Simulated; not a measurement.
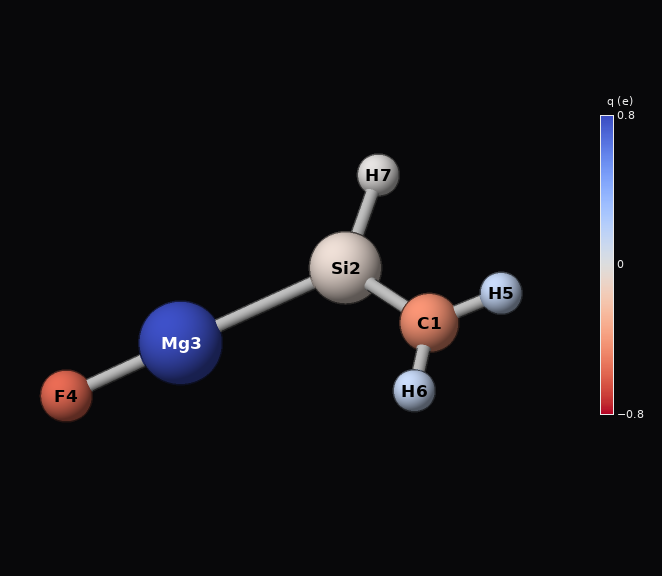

Atoms are coloured by their Mulliken charges. The computed structure is the end point of a PBE0-D4/def2-TZVP optimisation. No frequency run is at hand to confirm it as a minimum. Method: RKS PBE0-D4/def2-TZVP.

Give the Mulliken charges atom by atom.

| atom | value (e) |
| --- | --- |
| C1 | −0.44 |
| Si2 | −0.06 |
| Mg3 | 0.79 |
| F4 | −0.57 |
| H5 | 0.15 |
| H6 | 0.14 |
| H7 | −0.01 |

Mulliken values depend strongly on the basis set and can even reverse the polarity of a bond.

The PBE0-D4/def2-TZVP run behind this (7 atoms in its input) took 21 s of wall time on 2 threads of Arm Neoverse V1. The host was shared, and the program was a development build.
